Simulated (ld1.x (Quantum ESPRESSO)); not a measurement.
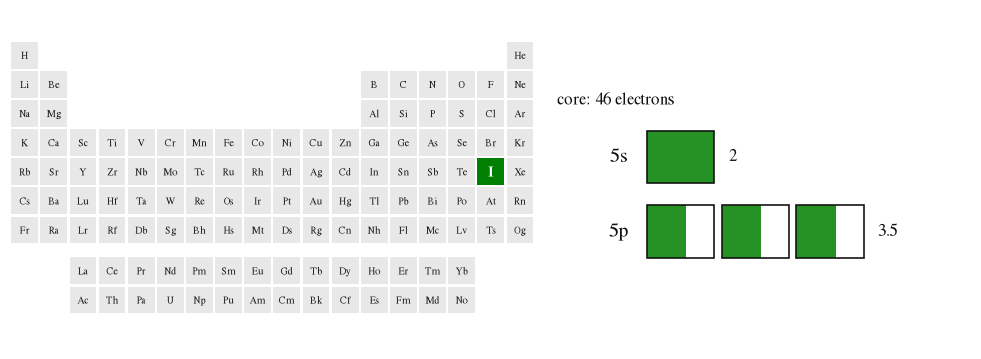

Left, the place of iodine in the periodic table; right, the valence shells of the reference configuration: a box for each of the 2l + 1 orbitals, shaded by the share of the shell that is filled, with the electron count at the right.

**Pseudopotential generation for I (part 1 of 2)**

- system: iodine (I, Z = 53), core [Kr] 4d10, reference valence 5s2 5p3.5 (an ion of charge +1.5), valence charge 7.
- method: TM potential, PW91, scalar-relativistic, made with ld1.x (Quantum ESPRESSO) 7.5

**Input file**
```
 &input
   title='I', zed=53., rel=1, dft='PW91', iswitch=3,
   config='[Kr] 4d10 5s2 5p3.5 5d-2',
   nld=3, rlderiv=1.90, eminld=-4.0, emaxld=5.0, deld=0.02
 /
 &inputp
   pseudotype=2, tm=.true., lloc=0,
   nlcc=.true., new_core_ps=.true.,
   file_pseudopw='I.UPF', file_wfcaegen='ae.wfc', file_wfcncgen='nc.wfc', file_beta='beta', file_chi='chi'
 /
3
5P  2  1   3.50   0.00  1.75  1.75  0.0
5D  3  2  -2.00  -0.16  1.40  1.40  0.0
5S  1  0   2.00   0.00  1.30  1.30  0.0
 &test
   configts(1)='5s2 5p3.5'
 /
```

**Input of the test run**
```
 &input
   title='I', zed=53., rel=1, dft='PW91', iswitch=2,
   config='[Kr] 4d10 5s2 5p3.5 5d-2'
 /
 &test
   file_pseudo='I.UPF', nconf=8,
   configts(1)='5s2 5p3.5',
   configts(2)='5s2 5p5',
   configts(3)='5s2 5p4',
   configts(4)='5s2 5p3',
   configts(5)='5s1 5p6',
   configts(6)='5s2 5p4.5',
   configts(7)='5s2 5p1',
   configts(8)='5s2 5p2'
 /
```

Launched with:
```bash
ld1.x < I.in > I.out
```

**The program's output**
```
     Program LD1 v.7.5
     --------------------------- All-electron run ----------------------------

     I
     scalar relativistic calculation

     atomic number is 53.00
     dft =PW91   lsd =0 sic =0 latt =0  beta=0.20 tr2=1.0E-14
     Exchange-correlation= PW91
                           (   1   4   2   2   0   0   0)
     mesh =1247 r(mesh) =  99.95380 a.u. xmin = -7.00 dx = 0.01250
     1 Ry =  13.60569312 eV, c = 137.03599908

     n l     nl                  e(Ry)          e(Ha)          e(eV)
     1 0     1S 1( 2.00)     -2425.7471     -1212.8735    -33003.9704
     2 0     2S 1( 2.00)      -375.7225      -187.8613     -5111.9654
     2 1     2P 1( 6.00)      -337.3573      -168.6786     -4589.9793
     3 0     3S 1( 2.00)       -76.7062       -38.3531     -1043.6415
     3 1     3P 1( 6.00)       -64.2746       -32.1373      -874.5008
     4 0     4S 1( 2.00)       -14.3668        -7.1834      -195.4707
     4 1     4P 1( 6.00)       -10.4696        -5.2348      -142.4465
     3 2     3D 1(10.00)       -45.6515       -22.8257      -621.1198
     4 2     4D 1(10.00)        -4.7864        -2.3932       -65.1224
     5 0     5S 1( 2.00)        -2.2873        -1.1436       -31.1197
     5 1     5P 1( 3.50)        -1.4618        -0.7309       -19.8889

     final scf error:  4.5E-15 reached in  31 iterations

     Etot =  -14233.309183 Ry,   -7116.654591 Ha, -193654.036864 eV

     Ekin =   14940.429989 Ry,    7470.214994 Ha,  203274.905552 eV
     Encl =  -34382.674887 Ry,  -17191.337444 Ha, -467800.123266 eV
     Eh   =    5572.040791 Ry,    2786.020395 Ha,   75811.477068 eV
     Exc  =    -363.105075 Ry,    -181.552537 Ha,   -4940.296217 eV

     normalization and overlap integrals

     s(1S/1S) =  1.000000  <r> =   0.0272  <r2> =    0.0010  r(max) =   0.0175
     s(2S/2S) =  1.000000  <r> =   0.1172  <r2> =    0.0162  r(max) =   0.0995
     s(2P/2P) =  1.000000  <r> =   0.1025  <r2> =    0.0128  r(max) =   0.0794
     s(3S/3S) =  1.000000  <r> =   0.3141  <r2> =    0.1128  r(max) =   0.2843
     s(3P/3P) =  1.000000  <r> =   0.3121  <r2> =    0.1130  r(max) =   0.2807
     s(4S/4S) =  1.000000  <r> =   0.7397  <r2> =    0.6182  r(max) =   0.6820
     s(4P/4P) =  1.000000  <r> =   0.7917  <r2> =    0.7141  r(max) =   0.7169
     s(3D/3D) =  1.000000  <r> =   0.2886  <r2> =    0.0986  r(max) =   0.2327
     s(4D/4D) =  1.000000  <r> =   0.9194  <r2> =    0.9893  r(max) =   0.7825
     s(5S/5S) =  1.000000  <r> =   1.8966  <r2> =    4.0497  r(max) =   1.6773
     s(5P/5P) =  1.000000  <r> =   2.2611  <r2> =    5.8009  r(max) =   1.9488

     ------------------------ End of All-electron run ------------------------

     --------------------- Generating NC pseudopotential ---------------------

      Generating local pot.: lloc=0, matching radius rcloc =   1.3000

      Computing core charge for nlcc:

       r > 1.41 : true rho core
      Core charge pseudized with two Bessel functions
      Integrated core pseudo-charge :  17.11

      Wfc   5P  rcut= 1.741  Using Troullier-Martins method

      Wfc   5D  rcut= 1.391  Using Troullier-Martins method

     ------------------- End of pseudopotential generation -------------------

     --------------------------- All-electron run ----------------------------

     I
     scalar relativistic calculation

     atomic number is 53.00
     dft =PW91   lsd =0 sic =0 latt =0  beta=0.20 tr2=1.0E-14
     Exchange-correlation= PW91
                           (   1   4   2   2   0   0   0)
     mesh =1247 r(mesh) =  99.95380 a.u. xmin = -7.00 dx = 0.01250
     1 Ry =  13.60569312 eV, c = 137.03599908

     n l     nl                  e(Ry)          e(Ha)          e(eV)
     1 0     1S 1( 2.00)     -2425.7471     -1212.8735    -33003.9704
     2 0     2S 1( 2.00)      -375.7225      -187.8613     -5111.9654
     2 1     2P 1( 6.00)      -337.3573      -168.6786     -4589.9793
     3 0     3S 1( 2.00)       -76.7062       -38.3531     -1043.6415
     3 1     3P 1( 6.00)       -64.2746       -32.1373      -874.5008
     4 0     4S 1( 2.00)       -14.3668        -7.1834      -195.4707
     4 1     4P 1( 6.00)       -10.4696        -5.2348      -142.4465
     3 2     3D 1(10.00)       -45.6515       -22.8257      -621.1198
     4 2     4D 1(10.00)        -4.7864        -2.3932       -65.1224
     5 0     5S 1( 2.00)        -2.2873        -1.1436       -31.1197
     5 1     5P 1( 3.50)        -1.4618        -0.7309       -19.8889

     final scf error:  4.5E-15 reached in  31 iterations

     Etot =  -14233.309183 Ry,   -7116.654591 Ha, -193654.036864 eV

     Ekin =   14940.429989 Ry,    7470.214994 Ha,  203274.905552 eV
     Encl =  -34382.674887 Ry,  -17191.337444 Ha, -467800.123266 eV
     Eh   =    5572.040791 Ry,    2786.020395 Ha,   75811.477068 eV
     Exc  =    -363.105075 Ry,    -181.552537 Ha,   -4940.296217 eV

     normalization and overlap integrals

     s(1S/1S) =  1.000000  <r> =   0.0272  <r2> =    0.0010  r(max) =   0.0175
     s(2S/2S) =  1.000000  <r> =   0.1172  <r2> =    0.0162  r(max) =   0.0995
     s(2P/2P) =  1.000000  <r> =   0.1025  <r2> =    0.0128  r(max) =   0.0794
     s(3S/3S) =  1.000000  <r> =   0.3141  <r2> =    0.1128  r(max) =   0.2843
     s(3P/3P) =  1.000000  <r> =   0.3121  <r2> =    0.1130  r(max) =   0.2807
     s(4S/4S) =  1.000000  <r> =   0.7397  <r2> =    0.6182  r(max) =   0.6820
     s(4P/4P) =  1.000000  <r> =   0.7917  <r2> =    0.7141  r(max) =   0.7169
     s(3D/3D) =  1.000000  <r> =   0.2886  <r2> =    0.0986  r(max) =   0.2327
     s(4D/4D) =  1.000000  <r> =   0.9194  <r2> =    0.9893  r(max) =   0.7825
     s(5S/5S) =  1.000000  <r> =   1.8966  <r2> =    4.0497  r(max) =   1.6773
     s(5P/5P) =  1.000000  <r> =   2.2611  <r2> =    5.8009  r(max) =   1.9488

     ------------------------ End of All-electron run ------------------------

     Computing logarithmic derivative in   1.88887
     Computing logarithmic derivative in   1.88887
     Computing the partial wave expansion
       no projector for channel:   0
     R is outside the sphere for l=    1 j= 0.00
     R is outside the sphere for l=    2 j= 0.00

     ---------------------- Testing the pseudopotential ----------------------

     I
     scalar relativistic calculation

     atomic number is 53.00   valence charge is  7.00
     dft =PW91   lsd =0 sic =0 latt =0  beta=0.20 tr2=1.0E-14
     mesh =1247 r(mesh) =  99.95380 xmin = -7.00 dx = 0.01250

     n l     nl             e AE (Ry)        e PS (Ry)    De AE-PS (Ry)
     1 0     5S   1( 2.00)       -2.28726       -2.28723       -0.00002
     2 1     5P   1( 3.50)       -1.46180       -1.46180       -0.00000

     eps = 3.7E-15  iter = 14

     Etot =  -14233.309183 Ry,   -7116.654591 Ha, -193654.036864 eV
     Etotps =   -57.446901 Ry,     -28.723450 Ha,    -781.604901 eV

     Ekin =       6.356771 Ry,       3.178386 Ha,      86.488277 eV
     Encl =     -35.957745 Ry,     -17.978873 Ha,    -489.230048 eV
     Ehrt =      12.762453 Ry,       6.381226 Ha,     173.642017 eV
     Ecxc =     -40.500454 Ry,     -20.250227 Ha,    -551.036746 eV
     (Ecc =     -35.721335 Ry,     -17.860668 Ha,    -486.013528 eV)
     Epseu=      -0.107925 Ry,      -0.053963 Ha,      -1.468401 eV

     ---------------------- End of pseudopotential test ----------------------
```

**Output of the test run (extracts)**
```
     ---------------------- Testing the pseudopotential ----------------------

     I
     scalar relativistic calculation

     atomic number is 53.00   valence charge is  7.00
     dft =PW91   lsd =0 sic =0 latt =0  beta=0.20 tr2=1.0E-14
     mesh =1247 r(mesh) =  99.95380 xmin = -7.00 dx = 0.01250

     n l     nl             e AE (Ry)        e PS (Ry)    De AE-PS (Ry)
     1 0     5S   1( 2.00)       -2.28726       -2.28723       -0.00002
     2 1     5P   1( 3.50)       -1.46180       -1.46180       -0.00000

     eps = 8.4E-15  iter = 17

     Etot =  -14233.309183 Ry,   -7116.654591 Ha, -193654.036863 eV
     Etotps =   -57.446900 Ry,     -28.723450 Ha,    -781.604894 eV

     Ekin =       6.356771 Ry,       3.178386 Ha,      86.488282 eV
     Encl =     -35.957745 Ry,     -17.978873 Ha,    -489.230045 eV
     Ehrt =      12.762453 Ry,       6.381226 Ha,     173.642015 eV
     Ecxc =     -40.500454 Ry,     -20.250227 Ha,    -551.036745 eV
     (Ecc =     -35.721335 Ry,     -17.860668 Ha,    -486.013528 eV)
     Epseu=      -0.107925 Ry,      -0.053963 Ha,      -1.468401 eV

     ---------------------- End of pseudopotential test ----------------------

     ---------------------- Testing the pseudopotential ----------------------

     I
     scalar relativistic calculation

     atomic number is 53.00   valence charge is  7.00
     dft =PW91   lsd =0 sic =0 latt =0  beta=0.20 tr2=1.0E-14
     mesh =1247 r(mesh) =  99.95380 xmin = -7.00 dx = 0.01250

     n l     nl             e AE (Ry)        e PS (Ry)    De AE-PS (Ry)
     1 0     5S   1( 2.00)       -1.28475       -1.28492        0.00017
     2 1     5P   1( 5.00)       -0.52434       -0.52415       -0.00020

     eps = 2.2E-15  iter = 15

     Etot =  -14234.779096 Ry,   -7117.389548 Ha, -193674.036051 eV
     Etotps =   -58.916972 Ry,     -29.458486 Ha,    -801.606239 eV
     dEtot_ae =      -1.469913 Ry
     dEtot_ps =      -1.470072 Ry,   Delta E=       0.000159 Ry

     Ekin =       6.956098 Ry,       3.478049 Ha,      94.642531 eV
     Encl =     -43.336388 Ry,     -21.668194 Ha,    -589.621592 eV
     Ehrt =      18.991149 Ry,       9.495575 Ha,     258.387752 eV
     Ecxc =     -41.396293 Ry,     -20.698147 Ha,    -563.225266 eV
     (Ecc =     -35.721335 Ry,     -17.860668 Ha,    -486.013528 eV)
     Epseu=      -0.131538 Ry,      -0.065769 Ha,      -1.789665 eV

     ---------------------- End of pseudopotential test ----------------------

     ---------------------- Testing the pseudopotential ----------------------

     I
     scalar relativistic calculation

     atomic number is 53.00   valence charge is  7.00
     dft =PW91   lsd =0 sic =0 latt =0  beta=0.20 tr2=1.0E-14
     mesh =1247 r(mesh) =  99.95380 xmin = -7.00 dx = 0.01250

     n l     nl             e AE (Ry)        e PS (Ry)    De AE-PS (Ry)
     1 0     5S   1( 2.00)       -1.93554       -1.93546       -0.00007
     2 1     5P   1( 4.00)       -1.13260       -1.13244       -0.00016

     eps = 7.8E-15  iter = 28

     Etot =  -14233.956987 Ry,   -7116.978493 Ha, -193662.850688 eV
     Etotps =   -58.094837 Ry,     -29.047419 Ha,    -790.420526 eV
     dEtot_ae =      -0.647804 Ry
     dEtot_ps =      -0.647937 Ry,   Delta E=       0.000133 Ry

     Ekin =       6.607704 Ry,       3.303852 Ha,      89.902396 eV
     Encl =     -38.555511 Ry,     -19.277756 Ha,    -524.574454 eV
     Ehrt =      14.790252 Ry,       7.395126 Ha,     201.231629 eV
     Ecxc =     -40.819721 Ry,     -20.409860 Ha,    -555.380597 eV
     (Ecc =     -35.721335 Ry,     -17.860668 Ha,    -486.013528 eV)
     Epseu=      -0.117561 Ry,      -0.058781 Ha,      -1.599501 eV

     ---------------------- End of pseudopotential test ----------------------

     ---------------------- Testing the pseudopotential ----------------------

     I
     scalar relativistic calculation

     atomic number is 53.00   valence charge is  7.00
     dft =PW91   lsd =0 sic =0 latt =0  beta=0.20 tr2=1.0E-14
     mesh =1247 r(mesh) =  99.95380 xmin = -7.00 dx = 0.01250

     n l     nl             e AE (Ry)        e PS (Ry)    De AE-PS (Ry)
     1 0     5S   1( 2.00)       -2.65357       -2.65376        0.00019
     2 1     5P   1( 3.00)       -1.80503       -1.80531        0.00028

     eps = 9.0E-15  iter = 16

     Etot =  -14232.493250 Ry,   -7116.246625 Ha, -193642.935532 eV
     Etotps =   -56.630681 Ry,     -28.315340 Ha,    -770.499663 eV
     dEtot_ae =       0.815933 Ry
     dEtot_ps =       0.816219 Ry,   Delta E=      -0.000287 Ry

     Ekin =       6.056211 Ry,       3.028106 Ha,      82.398949 eV
     Encl =     -33.246937 Ry,     -16.623468 Ha,    -452.347618 eV
     Ehrt =      10.822083 Ry,       5.411042 Ha,     147.241945 eV
     Ecxc =     -40.165427 Ry,     -20.082713 Ha,    -546.478471 eV
     (Ecc =     -35.721335 Ry,     -17.860668 Ha,    -486.013528 eV)
     Epseu=      -0.096612 Ry,      -0.048306 Ha,      -1.314468 eV

     ---------------------- End of pseudopotential test ----------------------

     ---------------------- Testing the pseudopotential ----------------------

     I
     scalar relativistic calculation

     atomic number is 53.00   valence charge is  7.00
     dft =PW91   lsd =0 sic =0 latt =0  beta=0.20 tr2=1.0E-14
     mesh =1247 r(mesh) =  99.95380 xmin = -7.00 dx = 0.01250

     n l     nl             e AE (Ry)        e PS (Ry)    De AE-PS (Ry)
     1 0     5S   1( 1.00)       -1.33774       -1.34096        0.00323
     2 1     5P   1( 6.00)       -0.56346       -0.56321       -0.00026

     eps = 5.8E-15  iter = 14

     Etot =  -14234.011733 Ry,   -7117.005866 Ha, -193663.595544 eV
     Etotps =   -58.147795 Ry,     -29.073898 Ha,    -791.141055 eV
     dEtot_ae =      -0.702550 Ry
     dEtot_ps =      -0.700895 Ry,   Delta E=      -0.001655 Ry

     Ekin =       7.027697 Ry,       3.513848 Ha,      95.616686 eV
     Encl =     -42.479896 Ry,     -21.239948 Ha,    -577.968432 eV
     Ehrt =      18.694661 Ry,       9.347330 Ha,     254.353814 eV
     Ecxc =     -41.229069 Ry,     -20.614535 Ha,    -560.950061 eV
     (Ecc =     -35.721335 Ry,     -17.860668 Ha,    -486.013528 eV)
     Epseu=      -0.161187 Ry,      -0.080594 Ha,      -2.193063 eV

     ---------------------- End of pseudopotential test ----------------------
```

(Continued in part 2.) Outcome of the run: generated, with a ghost state.

The calculation behind this took 3 s on one thread (processor not recorded).
